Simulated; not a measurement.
**Simulated STM of Co monolayer on Cr(100), started ferromagnetic**

Wanted: filled- and empty-state images of Co monolayer on Cr(100), started ferromagnetic.

Calculated with an electronic-structure code; plane-wave DFT, PBE, built-in PAW, in the first sound run; inputs show where later runs differ.

## (1) The structure

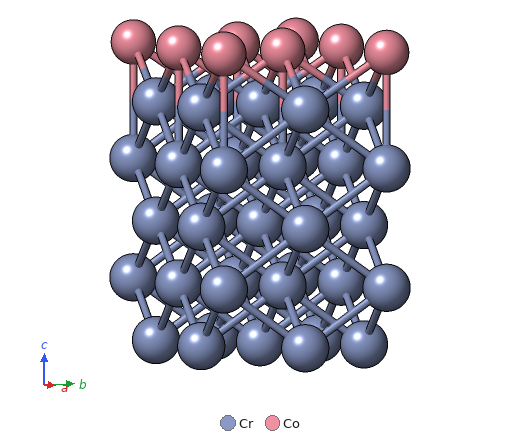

Start, viewed from the side, with the c axis up; chromium light blue, cobalt pink. 2×1×1 cells are drawn. Some periodic images of atoms are drawn too.

The cell holds 12 atoms: 10 Cr and 2 Co. Cell: a = 4.073 Å, b = 4.073 Å, c = 24.119 Å, α = 90.0°, β = 90.0°, γ = 90.0°. Vacuum lies along c.

## (2) Relaxing the slab

The structure is relaxed first, because levels and dipoles at a surface follow the positions of the outer atoms.

input.yaml

```yaml
crystal:
  lattice:
    - [4.0729350596, 0.0, 0.0]
    - [0.0, 4.0729350596, 0.0]
    - [0.0, 0.0, 24.1191942446]
  atoms:
    - { symbol: Cr, position: [0.0, 0.5, 0.3524164163], spin: 2.0 }
    - { symbol: Cr, position: [0.5, 0.0, 0.3524164163], spin: 2.0 }
    - { symbol: Cr, position: [0.0, 0.0, 0.4121199033], spin: -2.0 }
    - { symbol: Cr, position: [0.5, 0.5, 0.4121199033], spin: -2.0 }
    - { symbol: Cr, position: [0.0, 0.5, 0.4718233903], spin: 2.0 }
    - { symbol: Cr, position: [0.5, 0.0, 0.4718233903], spin: 2.0 }
    - { symbol: Cr, position: [0.0, 0.0, 0.5315268773], spin: -2.0 }
    - { symbol: Cr, position: [0.5, 0.5, 0.5315268773], spin: -2.0 }
    - { symbol: Cr, position: [0.0, 0.5, 0.5912303643], spin: 2.0 }
    - { symbol: Cr, position: [0.5, 0.0, 0.5912303643], spin: 2.0 }
    - { symbol: Co, position: [0.0, 0.0, 0.6475835837], spin: 3.0 }
    - { symbol: Co, position: [0.5, 0.5, 0.6475835837], spin: 3.0 }
magnetization:
  spin_polarized: true
kpoints:
  mp_grid: { grid: [7, 7, 1] }
hamiltonian:
  xc: pbe
scf:
  occupations: { method: fermi_dirac, width: 0.1 }
  convergence: { dr2_threshold: 1.0e-08 }
efield:
  axis: 3
  dipole_correction: true
  ramp_position: 0.97
  ramp_width: 0.06
relax:
  f_tol: 0.015
  max_steps: 90
  constraints: [{ sites: [0, 1, 2, 3] }]
output:
  write_potential: true
  write_density: true
  volumetric_format: npy
```

Started as:

```bash
dft run input.yaml --threads 4 --pin off --max-ram 12288MiB --backend cpu --events-out ev --progress --plain --runs-dir out
```

Numbers of over 12 decimals in the logs are rounded to 6 here.

The program printed:

```text
Engine: dft, aarch64-unknown-linux-gnu
Pseudopotentials: kind: paw
Pseudopotential: Cr, paw, valence charge 14, recommended cutoff 420 eV (normal), Cr.paw
Pseudopotential: Co, paw, valence charge 17, recommended cutoff 420 eV (normal), Co.paw
Functional definition: PBE
  parameter kappa = 0.804
  parameter beta = 0.066725
  exchange = pbe_x(kappa = kappa, mu = beta*pi^2/3)
  correlation = pbe_c(beta = beta)
Crystal: 12 atoms, lattice volume = 400.108 Å³
Basis set: ecut = 420 eV, 7849 PW (Γ), exchange–correlation on 60×60×324 points (8 copies of the dense FFT grid, shifted against one another)
Bands: 120, of which v1, the nominal top of the filled ones, is band 87 counted from 1 (86 counted from 0)
Symmetry: 16 space group operations
k-points: 10 of 49
Non-local potential: Cr, projectors of the file, l = 0: 3, l = 1: 2, l = 2: 3, l = 3: 1
Non-local potential: Co, projectors of the file, l = 0: 3, l = 1: 2, l = 2: 3, l = 3: 1
PAW form: soft (Blöchl's): semilocal exchange-correlation on the pseudo side does not see the compensation charge
PAW one-centre angular grid: Cr, 590 points (default); XC on 64 Gauss nodes
PAW one-centre angular grid: Co, 590 points (default); XC on 64 Gauss nodes
Initial density: superposition of atomic densities (neutral atoms: chi_scale 0, normalization atom)
Starting moments: Σ|m| = 26 μB on 12 of 12 sites
Initial wavefunctions: pseudopotential atomic-orbital guess
Functional: x = pbe(κ = 0.804, μ = 0.219515), c = pbe(β = 0.066725)
SCF iter   1: F=—  HF=-44040.996079 eV  |F-HF|=—  |Δ(HF+E_count)|=         —  Δρ=6.25e-2 (↑6.16e-2 ↓6.25e-2)  dr2=7.59e1  dr2_m=1.66e0  M=8.797 μB ∫|m|=19.757 μB  β_m=1.00  ethr=3.10e-3  p=-0.000 e·Å  D=-5.28e-7 V/Å  ΔV_dip=0.00 eV  dr2_dipole=6.11e0  V_vac-E_F(+/−)=6.64/6.64 eV  ⟨swp⟩=8.8  Hψ=11495  notcnv=0  defer=8
Mixer restart at iter 1: flushing history
efield: sawtooth ramp at fractional position 0.9700 (set: `efield.ramp_position`, or a place that a band, a saddle search or an elastic batch's reference lends), width 0.0600; the density the first Hamiltonian is built on has a dipole p = -0.000 e·Å; the dipole correction subtracts the counter field D = -5.28e-7 V/Å, which shifts the + side's vacuum level by +0.00 eV against the − side's; the planar-averaged density in the ramp window peaks in size at 6.6e-6 e/Å³
preconditioner: auto → LDOS  [metal: Δε(μ)=0.037 eV  Ē_g=5.244 eV  σ=0.100 eV  W_gap=0.09  n_scr=98 (ndim 8)  ℏωp=16.4 eV  f_vac=0.563  D(μ)=13.25/eV (n_scr^D=114)]
spin=Collinear: LDOS preconditioning applied to the charge; magnetization (m = ρ↑ − ρ↓) channel mixes plain (no charge-response kernel on spin).
SCF iter   2: F=—  HF=-44022.221966 eV  |F-HF|=—  |Δ(HF+E_count)|=    1.88e1  Δρ=2.47e-2 (↑1.73e-2 ↓2.47e-2)  dr2=1.10e1  dr2_m=3.56e-1  M=8.621 μB ∫|m|=20.512 μB  β_m=0.35  ethr=3.10e-3  p=-0.033 e·Å  D=-1.49e-2 V/Å  ΔV_dip=0.36 eV  dr2_dipole=1.38e0  V_vac-E_F(+/−)=5.53/5.17 eV  ⟨swp⟩=3.0  Hψ=6051  notcnv=0  defer=89
density mixer auto → msr1: a metal under ldos (density of states about μ 2.60 of a free-electron gas's, 98 screened modes)
SCF iter   3: F=—  HF=-44021.439004 eV  |F-HF|=—  |Δ(HF+E_count)|=   7.83e-1  Δρ=1.57e-2 (↑1.23e-2 ↓1.57e-2)  dr2=7.95e-1  dr2_m=4.94e-1  M=8.391 μB ∫|m|=20.441 μB  β_m=0.58  ethr=3.10e-3  p=-0.044 e·Å  D=-2.00e-2 V/Å  ΔV_dip=0.48 eV  dr2_dipole=5.53e-2  V_vac-E_F(+/−)=4.74/4.26 eV  ⟨swp⟩=2.7  Hψ=4149  notcnv=0  defer=48
SCF iter   4: F=—  HF=-44022.557608 eV  |F-HF|=—  |Δ(HF+E_count)|=    1.12e0  Δρ=1.13e-2 (↑8.91e-3 ↓1.13e-2)  dr2=9.43e-2  dr2_m=3.58e-1  M=8.012 μB ∫|m|=19.825 μB  β_m=0.79  ethr=4.57e-4  p=-0.047 e·Å  D=-2.13e-2 V/Å  ΔV_dip=0.51 eV  dr2_dipole=5.23e-3  V_vac-E_F(+/−)=4.35/3.84 eV  ⟨swp⟩=3.2  Hψ=4731  notcnv=0  defer=49
SCF iter   5: F=—  HF=-44023.683963 eV  |F-HF|=—  |Δ(HF+E_count)|=         —  Δρ=3.04e-2 (↑3.04e-2 ↓2.42e-2)  dr2=1.83e-1  dr2_m=2.71e0  M=7.098 μB ∫|m|=18.805 μB  β_m=1.00  ethr=5.42e-5  p=-0.037 e·Å  D=-1.69e-2 V/Å  ΔV_dip=0.41 eV  dr2_dipole=4.43e-3  V_vac-E_F(+/−)=4.20/3.79 eV  ⟨swp⟩=3.0  Hψ=5429  notcnv=0  defer=41  κ⁻¹=7.2e-4(r=3)
SCF iter   6: F=—  HF=-44023.541157 eV  |F-HF|=—  |Δ(HF+E_count)|=   1.43e-1  Δρ=1.11e-2 (↑9.20e-3 ↓1.11e-2)  dr2=2.52e0  dr2_m=2.58e-1  M=7.153 μB ∫|m|=17.861 μB  β_m=0.79  ethr=2.87e-5  p=-0.073 e·Å  D=-3.30e-2 V/Å  ΔV_dip=0.80 eV  dr2_dipole=1.09e0  V_vac-E_F(+/−)=4.41/3.61 eV  ⟨swp⟩=3.2  Hψ=6102  notcnv=0  defer=38
SCF iter   7: F=—  HF=-44023.712257 eV  |F-HF|=—  |Δ(HF+E_count)|=   1.71e-1  Δρ=1.47e-2 (↑1.47e-2 ↓1.10e-2)  dr2=1.42e0  dr2_m=2.03e-1  M=6.726 μB ∫|m|=18.135 μB  β_m=0.48  ethr=2.87e-5  p=-0.032 e·Å  D=-1.45e-2 V/Å  ΔV_dip=0.35 eV  dr2_dipole=8.42e-2  V_vac-E_F(+/−)=3.99/3.64 eV  ⟨swp⟩=3.8  Hψ=6390  notcnv=0  defer=36
SCF iter   8: F=—  HF=-44023.330240 eV  |F-HF|=—  |Δ(HF+E_count)|=   3.82e-1  Δρ=3.65e-3 (↑3.65e-3 ↓3.63e-3)  dr2=1.48e-1  dr2_m=3.82e-2  M=6.947 μB ∫|m|=18.148 μB  β_m=0.52  ethr=2.87e-5  p=-0.059 e·Å  D=-2.65e-2 V/Å  ΔV_dip=0.64 eV  dr2_dipole=5.50e-2  V_vac-E_F(+/−)=4.28/3.64 eV  ⟨swp⟩=3.0  Hψ=5976  notcnv=0  defer=36
SCF iter   9: F=—  HF=-44023.343632 eV  |F-HF|=—  |Δ(HF+E_count)|=   1.34e-2  Δρ=1.67e-3 (↑1.67e-3 ↓1.53e-3)  dr2=1.54e-2  dr2_m=8.35e-3  M=6.897 μB ∫|m|=17.979 μB  β_m=0.66  ethr=2.87e-5  p=-0.056 e·Å  D=-2.52e-2 V/Å  ΔV_dip=0.61 eV  dr2_dipole=6.97e-3  V_vac-E_F(+/−)=4.32/3.71 eV  ⟨swp⟩=2.0  Hψ=3856  notcnv=0  defer=36
SCF iter  10: F=—  HF=-44023.348522 eV  |F-HF|=—  |Δ(HF+E_count)|=   4.89e-3  Δρ=9.03e-4 (↑9.03e-4 ↓8.17e-4)  dr2=2.77e-3  dr2_m=2.23e-3  M=6.855 μB ∫|m|=17.853 μB  β_m=0.83  ethr=8.87e-6  p=-0.053 e·Å  D=-2.41e-2 V/Å  ΔV_dip=0.58 eV  dr2_dipole=6.19e-4  V_vac-E_F(+/−)=4.32/3.74 eV  ⟨swp⟩=2.2  Hψ=3811  notcnv=0  defer=34
SCF iter  11: F=—  HF=-44023.348313 eV  |F-HF|=—  |Δ(HF+E_count)|=   2.09e-4  Δρ=3.95e-4 (↑3.95e-4 ↓3.33e-4)  dr2=1.23e-3  dr2_m=2.17e-4  M=6.855 μB ∫|m|=17.867 μB  β_m=0.65  ethr=1.59e-6  p=-0.055 e·Å  D=-2.50e-2 V/Å  ΔV_dip=0.60 eV  dr2_dipole=1.64e-5  V_vac-E_F(+/−)=4.33/3.73 eV  ⟨swp⟩=3.1  Hψ=4677  notcnv=0  defer=34
SCF iter  12: F=—  HF=-44023.347939 eV  |F-HF|=—  |Δ(HF+E_count)|=   3.74e-4  Δρ=2.00e-4 (↑1.59e-4 ↓2.00e-4)  dr2=8.28e-5  dr2_m=1.09e-4  M=6.857 μB ∫|m|=17.868 μB  β_m=0.60  ethr=7.08e-7  p=-0.055 e·Å  D=-2.48e-2 V/Å  ΔV_dip=0.60 eV  dr2_dipole=1.58e-5  V_vac-E_F(+/−)=4.33/3.73 eV  ⟨swp⟩=2.8  Hψ=4133  notcnv=0  defer=34
[...]
SCF iter   5: F=—  HF=-44023.465992 eV  |F-HF|=—  |Δ(HF+E_count)|=   1.69e-5  Δρ=3.79e-5 (↑3.56e-5 ↓3.79e-5)  dr2=2.06e-5  dr2_m=3.31e-6  M=6.263 μB ∫|m|=17.429 μB  β_m=0.59  ethr=2.20e-8  p=-0.064 e·Å  D=-2.88e-2 V/Å  ΔV_dip=0.70 eV  dr2_dipole=1.46e-6  V_vac-E_F(+/−)=4.43/3.73 eV  ⟨swp⟩=3.1  Hψ=4812  notcnv=0  defer=38
SCF iter   6: F=—  HF=-44023.465997 eV  |F-HF|=—  |Δ(HF+E_count)|=   5.26e-6  Δρ=3.21e-5 (↑3.21e-5 ↓2.53e-5)  dr2=1.52e-6  dr2_m=2.72e-6  M=6.264 μB ∫|m|=17.427 μB  β_m=0.73  ethr=1.19e-8  p=-0.064 e·Å  D=-2.89e-2 V/Å  ΔV_dip=0.70 eV  dr2_dipole=8.36e-8  V_vac-E_F(+/−)=4.43/3.73 eV  ⟨swp⟩=2.1  Hψ=3657  notcnv=0  defer=38
SCF iter   7: F=—  HF=-44023.466000 eV  |F-HF|=—  |Δ(HF+E_count)|=   2.70e-6  Δρ=1.61e-5 (↑1.61e-5 ↓1.23e-5)  dr2=9.84e-7  dr2_m=5.51e-7  M=6.264 μB ∫|m|=17.428 μB  β_m=0.78  ethr=8.76e-10  p=-0.064 e·Å  D=-2.89e-2 V/Å  ΔV_dip=0.70 eV  dr2_dipole=4.13e-8  V_vac-E_F(+/−)=4.43/3.73 eV  ⟨swp⟩=3.0  Hψ=4864  notcnv=0  defer=38
SCF iter   8: F=—  HF=-44023.466000 eV  |F-HF|=—  |Δ(HF+E_count)|=   1.12e-7  Δρ=1.17e-5 (↑1.17e-5 ↓4.00e-6)  dr2=9.26e-7  dr2_m=8.34e-8  M=6.265 μB ∫|m|=17.429 μB  β_m=0.63  ethr=5.66e-10  p=-0.064 e·Å  D=-2.89e-2 V/Å  ΔV_dip=0.70 eV  dr2_dipole=1.55e-7  V_vac-E_F(+/−)=4.43/3.73 eV  ⟨swp⟩=2.6  Hψ=4357  notcnv=0  defer=38
SCF iter   9: F=—  HF=-44023.466000 eV  |F-HF|=—  |Δ(HF+E_count)|=   9.77e-8  Δρ=2.57e-6 (↑2.57e-6 ↓1.94e-6)  dr2=4.78e-8  dr2_m=1.07e-8  M=6.264 μB ∫|m|=17.429 μB  β_m=0.57  ethr=5.32e-10  p=-0.064 e·Å  D=-2.89e-2 V/Å  ΔV_dip=0.70 eV  dr2_dipole=5.07e-11  V_vac-E_F(+/−)=4.43/3.73 eV  ⟨swp⟩=2.0  Hψ=3284  notcnv=0  defer=38
SCF iter  10: F=—  HF=-44023.466000 eV  |F-HF|=—  |Δ(HF+E_count)|=   9.59e-9  Δρ=1.01e-6 (↑1.01e-6 ↓6.42e-7)  dr2=4.73e-9  dr2_m=1.59e-9  M=6.264 μB ∫|m|=17.429 μB  β_m=0.74  ethr=2.75e-11  p=-0.064 e·Å  D=-2.89e-2 V/Å  ΔV_dip=0.70 eV  dr2_dipole=8.30e-12  V_vac-E_F(+/−)=4.43/3.73 eV  ⟨swp⟩=3.5  Hψ=5049  notcnv=0  defer=38
SCF iter  11: F=—  HF=-44023.466000 eV  |F-HF|=—  |Δ(HF+E_count)|=   7.14e-8  Δρ=5.37e-7 (↑4.06e-7 ↓5.37e-7)  dr2=2.63e-9  dr2_m=5.21e-10  M=6.265 μB ∫|m|=17.429 μB  β_m=0.67  ethr=2.72e-12  p=-0.064 e·Å  D=-2.89e-2 V/Å  ΔV_dip=0.70 eV  dr2_dipole=1.72e-10  V_vac-E_F(+/−)=4.43/3.73 eV  ⟨swp⟩=2.8  Hψ=4461  notcnv=0  defer=38
SCF iter  12: F=-44023.466000 eV  HF=-44023.466000 eV  |F-HF|=4.01e-9  |Δ(HF+E_count)|=   5.55e-9  Δρ=4.72e-7 (↑4.24e-7 ↓4.72e-7)  dr2=4.44e-9  dr2_m=1.69e-10  M=6.264 μB ∫|m|=17.429 μB  ethr=1.51e-12  p=-0.064 e·Å  D=-2.89e-2 V/Å  ΔV_dip=0.70 eV  dr2_dipole=7.67e-10  V_vac-E_F(+/−)=4.43/3.73 eV  ⟨swp⟩=5.8  Hψ=12783  notcnv=0
SCF 5 converged in 12 iterations: F = -44023.466000 eV  dr2 = 4.44e-9
relax step   5: F+E_penalty+E_count = -44023.46599982 eV  Δ(F+E_penalty+E_count) = -1.674e-3 eV  max|allowed force component| = 1.697e-3 eV/Å  Δτ_max = 0.0156 Å  (12 SCF iters, accepted)
NSCF: frozen V_eff on 10 k-points
the band table was solved once a step of the walk had ended and its energy, with any forces and stress, was formed, with the checks that follow a solve (11154 applications of the Hamiltonian). They found nothing against the state; the energy, forces and stress were not computed again (output.eigenvalues in the input reference)
WARN: The output density's exchange-correlation potential varies sharply where the density is thin. Do not read a vacuum level from v_tot or v_xc, or from such a field of the output density. On a cell that repeats whose density bears no net charge and no dipole along the vacuum's axis use v_es (v_loc + v_h of the components); under efield.dipole_correction with no amplitude use v_es + v_field, which holds any externa [...]
SCF converged after 12 iterations
Magnetization: 6.2645 μB (90.1322 up, 83.8678 down)
Absolute magnetization: 17.4284 μB (∫|ρ↑−ρ↓|, with the PAW one-centre terms)
Spin contamination: 2.9691 ħ² per cell (⟨S²⟩ above its minimum at these occupations)
Per-site moments (μB) at R_I (Å): [(2.573845, 1.028838), (2.573845, 1.028838), (-1.504520, 1.028838), (-1.504520, 1.028838), (1.044196, 1.019913), (1.044196, 1.019913), (-1.037133, 1.019913), (-1.037133, 1.019913), (0.826476, 0.979198), (0.826476, 0.979198), (0.810337, 0.979198), (0.810337, 0.979198)]
Free energy (F): -44023.466000 eV
Harris-Foulkes:  -44023.466000 eV  (|F-HF|=4.01e-9)
Internal energy: -44023.113127 eV  (E = F + TS)
E sigma→0 (E₀):  -44023.289563 eV
Entropy (-TS):   -0.352873 eV (-29.406 meV/atom)
Fermi energy:    4.076555 eV
Dipole field:    D = -0.028943 V/Å  (p = -0.063998 e·Å, saw-weighted, corrected)
Work function:   Φ+ = 4.4325 eV   Φ− = 3.7344 eV
Levels:          The Fermi level and band energies are counted from a zero that moves with the ramp; work functions are not
--- Per-component energies (eV) ---
  E_band       = -4549.397047
  E_kinetic    = 4330.474200
  E_local      = -295602.565117  (includes V_loc(G=0)·N_el)
  E_nonlocal   = 1713.458228
  E_hartree    = 145292.929216
  E_xc         = -1708.309708
  E_vxc        = -2183.041608  (∫ρ·V_xc dr)
  E_paw        = -14993.804641  (= ΣΔE_a)
  E_vpaw       = -3394.217869  (= ΣTr[D̂ρ^β])
  E_aug_tail   = 0.003794  (compensation charges beyond the density's cutoff)
  E_efield     = 0.000926  (sawtooth field / dipole correction)
  E_vefield    = 0.631969  (∫n·V_field dr)
  E_ewald      = 116944.699975
  E_smearing   = -0.352873  (= −TS)
  E_closure    = 0.000000  (closes the sum)
  Σ components = -44023.466000   (vs F -44023.466000, Δ=0.00e0)
--- Forces (eV/Å), atoms counted from 1 ---
  atom   1  Cr     0.00000000    -0.00000000     0.50513077
  atom   2  Cr     0.00000000    -0.00000000     0.50513077
  atom   3  Cr    -0.00000000    -0.00000000    -0.50154613
  atom   4  Cr    -0.00000000    -0.00000000    -0.50154613
  atom   5  Cr    -0.00000000     0.00000000    -0.00169714
  atom   6  Cr    -0.00000000     0.00000000    -0.00169714
  atom   7  Cr     0.00000000    -0.00000000     0.00020853
  atom   8  Cr     0.00000000    -0.00000000     0.00020853
  atom   9  Cr    -0.00000000    -0.00000000    -0.00080891
  atom  10  Cr    -0.00000000    -0.00000000    -0.00080891
  atom  11  Co    -0.00000000     0.00000000    -0.00125229
  atom  12  Co    -0.00000000     0.00000000    -0.00125229
  max |Σ_I F_I| component: 6.97e-5 eV/Å
--- Band table (eV; the first three rows and the last of 20) ---
  k-point 0 ↑: bands = [... 83 lower, 3.2135, 3.2356, 3.4436, 3.5300, 3.5300, 3.8925, 4.0222, 4.2829, ... 29 higher]
  k-point 1 ↑: bands = [... 83 lower, 3.1534, 3.2589, 3.5213, 3.6689, 3.6982, 3.9415, 4.1945, 4.2046, ... 29 higher]
  k-point 2 ↑: bands = [... 83 lower, 3.1923, 3.2952, 3.3444, 3.4734, 3.6575, 3.8867, 3.9762, 4.0219, ... 29 higher]
  k-point 9 ↓: bands = [... 83 lower, 4.1241, 4.3577, 4.5294, 4.5428, 4.6013, 4.7709, 4.7814, 4.8884, ... 29 higher]
--- Relaxed structure (5 steps of the walk, 5 accepted, 0 SCFs on fresh bases) ---
  F+E_penalty+E_count = -44023.46599982 eV   max|allowed force component| = 1.697e-3 eV/Å
  atoms:
    - { symbol: Cr, position: [0.0, 0.5, 0.352416] }
    - { symbol: Cr, position: [0.5, 0.0, 0.352416] }
    - { symbol: Cr, position: [0.0, 0.0, 0.412120] }
    - { symbol: Cr, position: [0.5, 0.5, 0.412120] }
    - { symbol: Cr, position: [1.1235177813263023e-18, 0.5, 0.472800] }
    - { symbol: Cr, position: [0.5, 0, 0.472800] }
    - { symbol: Cr, position: [-6.801194385691409e-19, 0, 0.530936] }
    - { symbol: Cr, position: [0.5, 0.5, 0.530936] }
    - { symbol: Cr, position: [2.8365152390574166e-19, 0.5, 0.591477] }
    - { symbol: Cr, position: [0.5, 0, 0.591477] }
    - { symbol: Co, position: [-6.368107893159426e-18, 0, 0.642049] }
    - { symbol: Co, position: [0.5, 0.5, 0.642049] }
```

Run time: 5.1 min. Hardware: 4 threads of Arm Neoverse V1, shared host; peak memory 1.6 GiB.

The steps of the relaxation:

```csv
step,energy less that of the first step (eV),largest force component (eV/Å)
1,0.0000,0.7572
2,-0.0806,0.4588
3,-0.1163,0.1108
4,-0.1164,0.0940
5,-0.1181,0.0017
```

The run keeps the 16 symmetry operations that it works with, so distortions that break them were not tested.

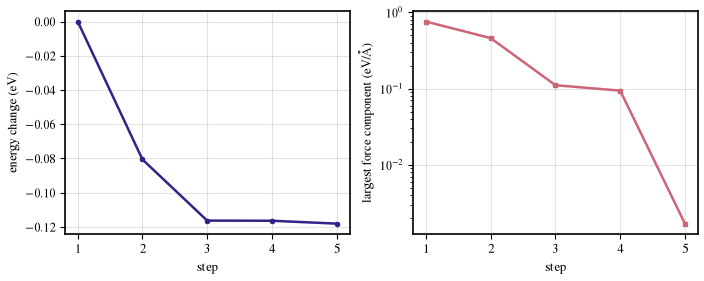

Energy and largest force along the relaxation.

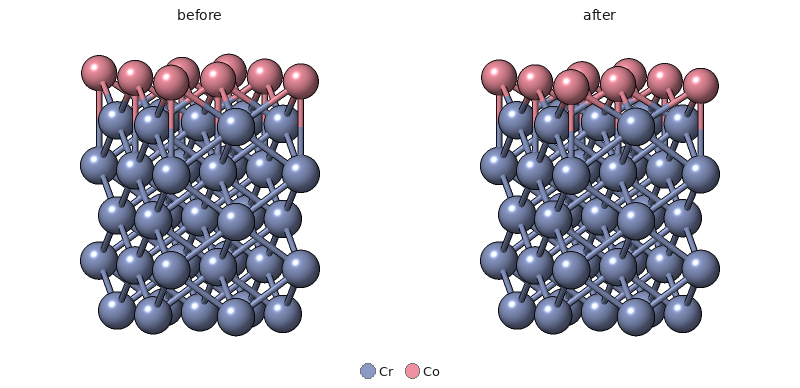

Before and after, at one scale.

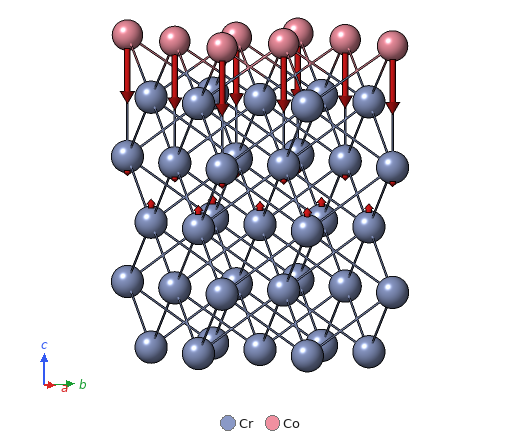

Displacements in the relaxation, exaggerated; the longest in the cell stands for 0.13 Å. 2×1×1 cells are drawn. Some periodic images of atoms are drawn too.

The atoms that moved most (Å):

```
atom     dx     dy      dz  length
Co11  0.000  0.000  -0.133   0.133
Co12  0.000  0.000  -0.133   0.133
 Cr5  0.000  0.000   0.024   0.024
 Cr6  0.000  0.000   0.024   0.024
 Cr7  0.000  0.000  -0.014   0.014
 Cr8  0.000  0.000  -0.014   0.014
 Cr9  0.000  0.000   0.006   0.006
Cr10  0.000  0.000   0.006   0.006
```

Numbers from this step:

```
energy at zero smearing        : -44023.2896 eV
total moment                   : 6.264 μB
work function, upper face      : 4.432 eV
work function, lower face      : 3.734 eV
dipole along the normal        : -0.06400 e·Å
step between the vacuum levels : 0.6981 eV
```

Site moment by atom:

| atom | site moment (μB) |
| --- | --- |
| Cr1 | 2.57 |
| Cr2 | 2.57 |
| Cr3 | -1.50 |
| Cr4 | -1.50 |
| Cr5 | 1.04 |
| Cr6 | 1.04 |
| Cr7 | -1.04 |
| Cr8 | -1.04 |
| Cr9 | 0.83 |
| Cr10 | 0.83 |
| Co11 | 0.81 |
| Co12 | 0.81 |

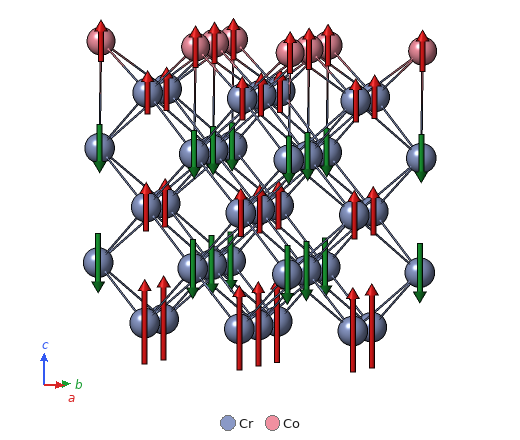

Site moment as arrows, the longest 2.57 μB. Up and down stand for the sign. Arrows give size and sign along the axis of quantisation, drawn up and down the page. Each arrow also spans its atom, so small moments look longer than they are. The two directions have two colours. 2×1×1 cells are drawn. Some periodic images of atoms are drawn too.

The relaxation took 5 steps and lowered the energy by 0.12 eV; the largest force on the free atoms ends at 0.0017 eV/Å.

The work function of the upper face is 4.43 eV.

[end of part 1 of 4]

[Logs are printed without paths, hosts, clocks, repeated set-up lines and the standing remarks that a program may print on its own settings, such as how far it seeks lower states.]

[Hosts, paths, dates, database ids (printed as entryN), source tags and the programs' standing remarks are cut or masked in the printed files.]
